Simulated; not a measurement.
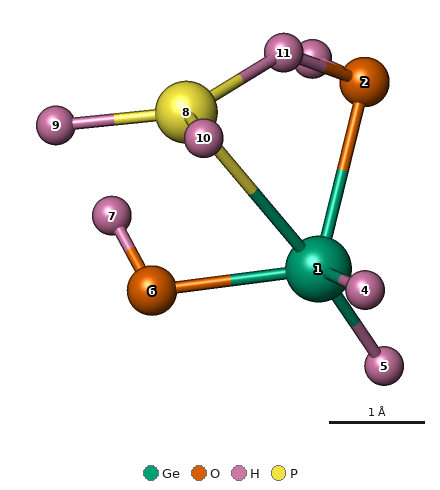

*The structure as given in the input (ball-and-stick view, seen at a tilt; atoms are numbered from 1 in the order of the input). Sticks mark near contacts.*

Bond lengths as drawn: Ge–H 1.55 Å, Ge–O 1.77 to 2.12 Å, Ge–P 2.57 Å, H–O 1.01 to 1.27 Å and H–P 1.42 to 1.64 Å.

## Run report: GePH₇O₂, geometry relaxation (part 1 of 2)

System: GePH₇O₂.
Method: RHF/def2-SVP.

The input holds or restrains some coordinates. It belongs to a series of runs on one base structure; here: pulled along the bonds that form and break, towards end A. Figures and captions count atoms from 1; the log counts them from 0 in places.

Input file
```yaml
crystal:
  periodic: [false, false, false]
  atoms:
    - { symbol: Ge, position_ang: [0.0, 0.0, 0.0] }
    - { symbol: O, position_ang: [0.0, 0.0, 2.12] }
    - { symbol: H, position_ang: [-0.9095, -0.2814, 2.4571] }
    - { symbol: H, position_ang: [1.4616, 0.0, -0.5162] }
    - { symbol: H, position_ang: [-0.73, 1.2648, -0.5162] }
    - { symbol: O, position_ang: [-0.8337, -1.4443, -0.5894] }
    - { symbol: H, position_ang: [-1.2883, -1.91, 0.183] }
    - { symbol: P, position_ang: [0.9563, -2.2436, 0.8104] }
    - { symbol: H, position_ang: [0.0638, -3.2922, 0.4636] }
    - { symbol: H, position_ang: [2.2156, -2.472, 0.1953] }
    - { symbol: H, position_ang: [0.4929, -1.1565, 1.9541] }
basis:
  gaussian: { orbitals: def2-SVP }
hamiltonian:
  xc: hf
relax:
  f_tol: 0.15
  max_steps: 25
  restrain:
    - { distance: [0, 7], at: 3.47, k: 30.0 }
    - { distance: [10, 1], at: 2.21, k: 30.0 }
    - { distance: [0, 1], at: 1.77, k: 30.0 }
    - { distance: [10, 7], at: 1.42, k: 30.0 }
output:
  orbitals: {}
```

Hardware: 2 threads of Arm Neoverse V1, 24 GiB of memory available, shared host.

Launched with:
```bash
dft run input.yaml --threads 2 --pin off --max-ram 3072MiB --backend cpu --events-out ev --progress --plain --runs-dir out
```

What the program printed
```
The last accepted step is kept in [file] (removed where the run ends without a failure and the disk answers)
Engine: dft, aarch64-unknown-linux-gnu
Functional definition: HF
  exchange = exact_x
  correlation = 0
1179 factors; integrals over basis functions are off by at most 4.0e-4 eV
mean field evaluation 1: about -69907.7129 eV, gradient 4.5e1 eV
mean field evaluation 2: about -69907.7717 eV, gradient 4.5e1 eV
mean field evaluation 4: about -69912.0819 eV, gradient 3.4e0 eV
mean field evaluation 8: about -69912.1437 eV, gradient 1.8e-1 eV
mean field -69912.14406137 eV, -2569.2239061022 hartree, gradient 1.8e-5 eV, S^2 0.000000; 0 other end points of the search recorded, 0 dependent functions left out
the calculation of the forces begins
reference -69912.14406137 eV, -2569.2239061022 hartree; 35, 35 occupied and 78, 78 virtual orbitals, 1179 factors
relax step   1: F+E_penalty+E_count = -69912.14406137 eV  Δ(F+E_penalty+E_count) = +0.000e0 eV  max|allowed force component| = 5.064e0 eV/Å  E_restraint = 28.05226852 eV  max|allowed force component, restraints' pulls added| = 2.971e1 eV/Å  Δτ_max = 0.0000 Å  (36 SCF iters, accepted)
  distance Ge 0 - P 7 = 2.5700 Å
  distance H 10 - O 1 = 1.2681 Å
  distance Ge 0 - O 1 = 2.1200 Å
  distance H 10 - P 7 = 1.6446 Å
these checks for a lower state are left out or cut short: starts, cluster_reference, orbital_swaps, neighbouring_geometries, increment
1179 factors; integrals over basis functions are off by at most 3.5e-4 eV
mean field evaluation 16: about -69913.2314 eV, gradient 4.6e-1 eV
mean field -69913.23181914 eV, -2569.2638804627 hartree, gradient 3.0e-5 eV, S^2 0.000000; 0 other end points of the search recorded, 0 dependent functions left out
[... from here on the field's lines of each further geometry are left out, up to the last ...]
relax step   2: F+E_penalty+E_count = -69913.23181914 eV  Δ(F+E_penalty+E_count) = -1.088e0 eV  max|allowed force component| = 2.973e0 eV/Å  E_restraint = 13.23877058 eV  max|allowed force component, restraints' pulls added| = 2.226e1 eV/Å  Δτ_max = 0.1949 Å  (41 SCF iters, accepted)
relax step   3: F+E_penalty+E_count = -69914.62030366 eV  Δ(F+E_penalty+E_count) = -1.388e0 eV  max|allowed force component| = 4.061e0 eV/Å  E_restraint = 3.70489071 eV  max|allowed force component, restraints' pulls added| = 1.158e1 eV/Å  Δτ_max = 0.1949 Å  (41 SCF iters, accepted)
relax step   4: F+E_penalty+E_count = -69916.05977128 eV  Δ(F+E_penalty+E_count) = -1.439e0 eV  max|allowed force component| = 3.245e0 eV/Å  E_restraint = 0.56915048 eV  max|allowed force component, restraints' pulls added| = 6.589e0 eV/Å  Δτ_max = 0.1948 Å  (32 SCF iters, accepted)
relax step   5: F+E_penalty+E_count = -69917.19081817 eV  Δ(F+E_penalty+E_count) = -1.131e0 eV  max|allowed force component| = 1.144e0 eV/Å  E_restraint = 0.01328132 eV  max|allowed force component, restraints' pulls added| = 1.588e0 eV/Å  Δτ_max = 0.1947 Å  (31 SCF iters, accepted)
relax step   6: F+E_penalty+E_count = -69917.50659973 eV  Δ(F+E_penalty+E_count) = -3.158e-1 eV  max|allowed force component| = 7.339e-1 eV/Å  E_restraint = 0.00874908 eV  max|allowed force component, restraints' pulls added| = 4.401e-1 eV/Å  Δτ_max = 0.2000 Å  (31 SCF iters, accepted)
relax step   7: F+E_penalty+E_count = -69917.55870006 eV  Δ(F+E_penalty+E_count) = -5.210e-2 eV  max|allowed force component| = 6.349e-1 eV/Å  E_restraint = 0.00931781 eV  max|allowed force component, restraints' pulls added| = 2.183e-1 eV/Å  Δτ_max = 0.1249 Å  (32 SCF iters, accepted)
relax step   8: F+E_penalty+E_count = -69917.62043795 eV  Δ(F+E_penalty+E_count) = -6.174e-2 eV  max|allowed force component| = 1.083e0 eV/Å  E_restraint = 0.01974067 eV  max|allowed force component, restraints' pulls added| = 3.884e-1 eV/Å  Δτ_max = 0.2000 Å  (31 SCF iters, accepted)
relax step   9: F+E_penalty+E_count = -69917.67720493 eV  Δ(F+E_penalty+E_count) = -5.677e-2 eV  max|allowed force component| = 8.540e-1 eV/Å  E_restraint = 0.02158326 eV  max|allowed force component, restraints' pulls added| = 2.138e-1 eV/Å  Δτ_max = 0.1788 Å  (31 SCF iters, accepted)
relax step  10: F+E_penalty+E_count = -69917.63508011 eV  Δ(F+E_penalty+E_count) = +4.212e-2 eV  max|allowed force component| = 2.335e0 eV/Å  E_restraint = 0.02270506 eV  max|allowed force component, restraints' pulls added| = 2.272e0 eV/Å  Δτ_max = 0.1948 Å  (31 SCF iters, rejected (line search))
relax step  11: F+E_penalty+E_count = -69917.69766169 eV  Δ(F+E_penalty+E_count) = -2.046e-2 eV  max|allowed force component| = 8.537e-1 eV/Å  E_restraint = 0.02097413 eV  max|allowed force component, restraints' pulls added| = 2.218e-1 eV/Å  Δτ_max = 0.0974 Å  (32 SCF iters, accepted)
relax step  12: F+E_penalty+E_count = -69917.71146281 eV  Δ(F+E_penalty+E_count) = -1.380e-2 eV  max|allowed force component| = 8.704e-1 eV/Å  E_restraint = 0.02037363 eV  max|allowed force component, restraints' pulls added| = 2.058e-1 eV/Å  Δτ_max = 0.0999 Å  (31 SCF iters, accepted)
relax step  13: F+E_penalty+E_count = -69917.72212554 eV  Δ(F+E_penalty+E_count) = -1.066e-2 eV  max|allowed force component| = 8.636e-1 eV/Å  E_restraint = 0.01842468 eV  max|allowed force component, restraints' pulls added| = 4.281e-1 eV/Å  Δτ_max = 0.1441 Å  (31 SCF iters, accepted)
relax step  14: F+E_penalty+E_count = -69917.72993618 eV  Δ(F+E_penalty+E_count) = -7.811e-3 eV  max|allowed force component| = 8.564e-1 eV/Å  E_restraint = 0.01858407 eV  max|allowed force component, restraints' pulls added| = 2.528e-1 eV/Å  Δτ_max = 0.1014 Å  (32 SCF iters, accepted)
the calculation of the forces begins
reference -69917.73574269 eV, -2569.4293966005 hartree; 35, 35 occupied and 78, 78 virtual orbitals, 1179 factors
relax step  15: F+E_penalty+E_count = -69917.73574269 eV  Δ(F+E_penalty+E_count) = -5.807e-3 eV  max|allowed force component| = 8.075e-1 eV/Å  E_restraint = 0.01777290 eV  max|allowed force component, restraints' pulls added| = 7.381e-2 eV/Å  Δτ_max = 0.1273 Å  (32 SCF iters, accepted)
```

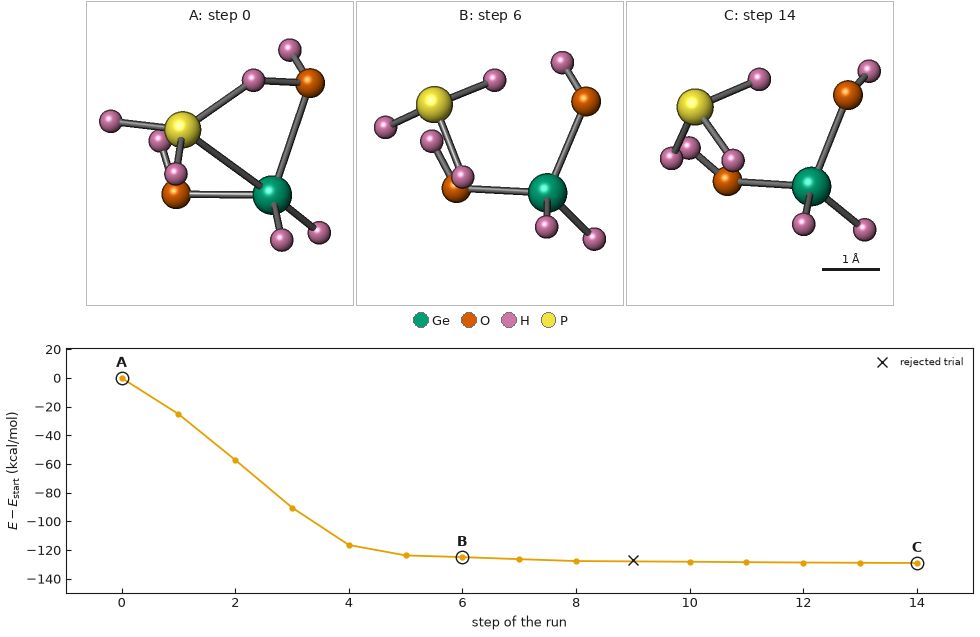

*Frames of the restrained relaxation (ball-and-stick view, seen at a tilt) above the curves, on which the letters mark them (the first geometry is step 0 here and step 1 in the log).*

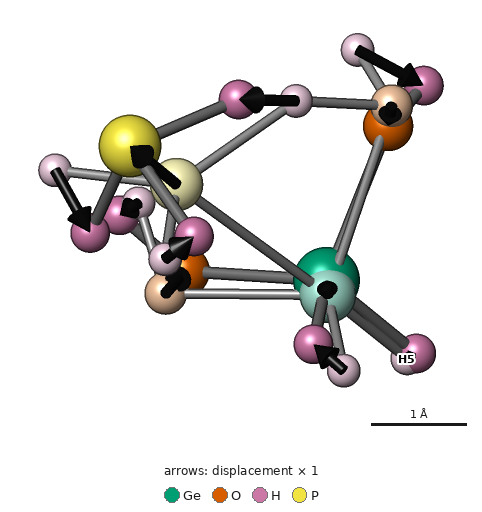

*Start (faint) and end (solid) with the displacements as black arrows, at true length (ball-and-stick view, seen at a tilt). The two geometries are laid on each other by the best rigid fit.*

P8 moves most after the best rigid fit: 0.88 Å. By element the largest moves are P 0.88 Å, H 0.83 Å, O 0.71 Å, Ge 0.24 Å. Distances before and after: O2–H11 1.268 → 2.213 Å, Ge1–P8 2.570 → 3.503 Å, Ge1–O2 2.120 → 1.767 Å, P8–H11 1.645 → 1.412 Å. Bonds break: Ge1–P8 (2.57 → 3.50 Å). Among the angles that change: H10–P8–H11 131.1° → 96.6°, H9–P8–H11 118.7° → 97.8°, H9–P8–H10 109.4° → 95.5°. After 14 geometry steps the energy has fallen by 128.9 kcal/mol. Largest force component: 5.1 eV/Å at the start, 0.81 eV/Å at the end. The line search rejected the trial step at point 9 (counted from 0) and went back. (Atoms are counted from 1 in the order of the input.)

```
  distance Ge 0 - P 7 = 3.5032 Å
  distance H 10 - O 1 = 2.2128 Å
  distance Ge 0 - O 1 = 1.7667 Å
  distance H 10 - P 7 = 1.4122 Å
1179 factors; integrals over basis functions are off by at most 7.1e-4 eV
mean field -69917.73574269 eV, -2569.4293966005 hartree, gradient 1.9e-5 eV, S^2 0.000000; 1 other end points of the search recorded, 0 dependent functions left out
the calculation of the forces begins
reference -69917.73574269 eV, -2569.4293966005 hartree; 35, 35 occupied and 78, 78 virtual orbitals, 1179 factors
Total energy: -69917.73574269 eV, -2569.4293966005 hartree
Atom 0 at    -0.214529    -0.008272     0.102167 Å, force    -0.498578     0.807531    -0.172941 eV/Å
Atom 1 at    -0.177502     0.100006     1.865161 Å, force     0.032742     0.042227    -0.086662 eV/Å
Atom 2 at    -0.900986     0.547061     2.276963 Å, force    -0.018885     0.008470    -0.011369 eV/Å
Atom 3 at     1.180081    -0.335407    -0.387128 Å, force     0.005597    -0.031134     0.017978 eV/Å
Atom 4 at    -0.714944     1.321599    -0.461058 Å, force    -0.016256     0.000933    -0.018157 eV/Å
Atom 5 at    -1.450497    -1.156765    -0.392430 Å, force     0.019579     0.012136    -0.020167 eV/Å
Atom 6 at    -1.471447    -2.018954    -0.009804 Å, force     0.010519     0.036755     0.006104 eV/Å
Atom 7 at     1.346385    -2.968236     1.138921 Å, force     0.404261    -0.602132     0.376653 eV/Å
Atom 8 at     0.512888    -2.845535     0.012738 Å, force     0.001384     0.001610     0.002127 eV/Å
Atom 9 at     2.456226    -2.317867     0.558608 Å, force    -0.037271    -0.013398     0.024887 eV/Å
Atom 10 at     0.863025    -1.852830     1.857562 Å, force     0.096906    -0.262996    -0.118452 eV/Å
Dipole moment:    -0.031558     0.198797     0.032250 e Å
```

Trajectory as extended XYZ (Å, eV, eV/Å), 15 frames, from step=1 to step=15
```
11
Properties=species:S:1:pos:R:3:forces:R:3 step=1 energy=-69912.14406
Ge    0.0000    0.0000    0.0000    1.6719  -0.6562   0.2060
O     0.0000    0.0000    2.1200   -3.0149  -1.2602  -0.9851
H    -0.9095   -0.2814    2.4571    2.4543   1.2919  -0.7478
H     1.4616    0.0000   -0.5162   -0.4865   1.1036   0.0472
H    -0.7300    1.2648   -0.5162   -0.2096  -0.2434   0.8030
O    -0.8337   -1.4443   -0.5894   -5.0641   0.2702   0.7288
H    -1.2883   -1.9100    0.1830    1.0891   1.4230  -2.9404
P     0.9563   -2.2436    0.8104    2.5174  -2.2891   1.8473
H     0.0638   -3.2922    0.4636    0.9236   0.1188   0.1407
H     2.2156   -2.4720    0.1953   -0.4301  -0.2770   0.6248
H     0.4929   -1.1565    1.9541    0.5488   0.5186   0.2754
11
Properties=species:S:1:pos:R:3:forces:R:3 step=2 energy=-69913.23182
Ge   -0.0490    0.1101    0.0137    1.4593  -2.8299   1.4693
O    -0.0720    0.1119    2.0484   -2.3354  -0.3261  -1.7891
H    -0.8985   -0.2680    2.4531    1.7276   1.3093  -1.0889
H     1.4491    0.0145   -0.5127   -1.1664   0.7156   0.6272
H    -0.7411    1.2781   -0.5133   -0.9615   1.2480  -0.0997
O    -0.8636   -1.4121   -0.5813   -2.3436   1.5859   1.3592
H    -1.2833   -1.9007    0.1642    0.7218   1.1157  -2.0125
P     1.0315   -2.3908    0.9137    1.1832  -1.7128   2.9734
H     0.0687   -3.3012    0.4628    0.5858   0.1599   0.0495
H     2.2229   -2.4799    0.1972   -0.2305   0.2087   0.1814
H     0.5641   -1.2973    1.9159    1.3598  -1.4741  -1.6698
11
Properties=species:S:1:pos:R:3:forces:R:3 step=3 energy=-69914.62030
Ge   -0.0925    0.1933    0.0507    1.7687  -4.0608   1.5821
O    -0.1533    0.2407    1.9650   -1.9894  -0.6302  -1.3563
H    -0.8844   -0.2522    2.4348    1.7372   1.4887  -1.5014
H     1.4280    0.0185   -0.4981   -1.5031   0.6675   0.8933
H    -0.7573    1.3030   -0.5211   -1.3994   2.1061  -0.7620
O    -0.8695   -1.3839   -0.5621   -0.8909   2.1592   1.2466
H    -1.2785   -1.8902    0.1496    0.3104   0.7036  -1.1335
P     1.0918   -2.5291    1.0088    1.4485  -2.8784   3.2221
H     0.0709   -3.2985    0.4615    0.2656   0.4562  -0.2499
H     2.2195   -2.4709    0.1946   -0.5548   0.7977  -0.2624
H     0.6541   -1.4660    1.8781    0.8072  -0.8096  -1.6785
```

The run behind this (11 atoms in its input) took 28 s on 2 threads of Arm Neoverse V1. The machine was shared with other jobs. The program was a development build.
